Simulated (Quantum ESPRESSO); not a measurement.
# Band gap under strain: H-GaAs-H chair monolayer

Runs of an H-GaAs-H chair monolayer, by RPBE in Quantum ESPRESSO; each point is a run of its own.

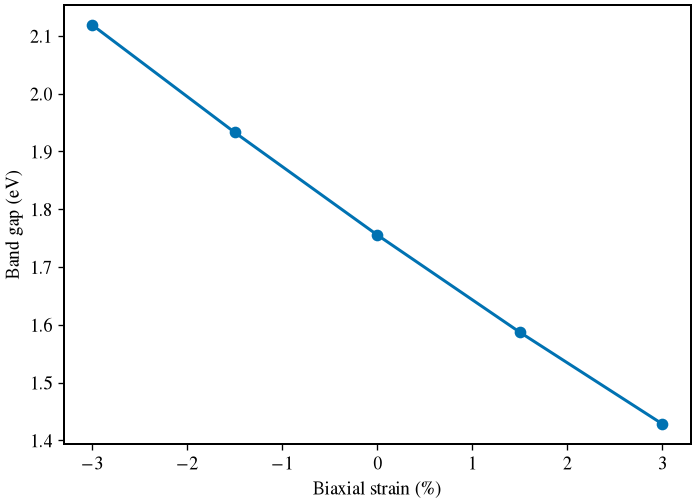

The gap is 1.76 eV in the starting cell, from which the strain counts, 2.12 eV at −3 % and 1.43 eV at +3 %. Among these cells the one at +1.5 % has the lowest energy, so the starting cell isn't quite the equilibrium of this functional. The gaps are taken between the mesh's k-points, so a finer mesh can make them a little smaller.

Values given without a source come from calculations.

Measured cost: 10 min on 2 MPI ranks of Arm Neoverse N1, shared host (Quantum ESPRESSO, whole script of 5 runs, RPBE, GaAsH2, k-mesh 12×12×1, cutoff 40 Ry).

[This study's Quantum ESPRESSO runs used version 7.5.]
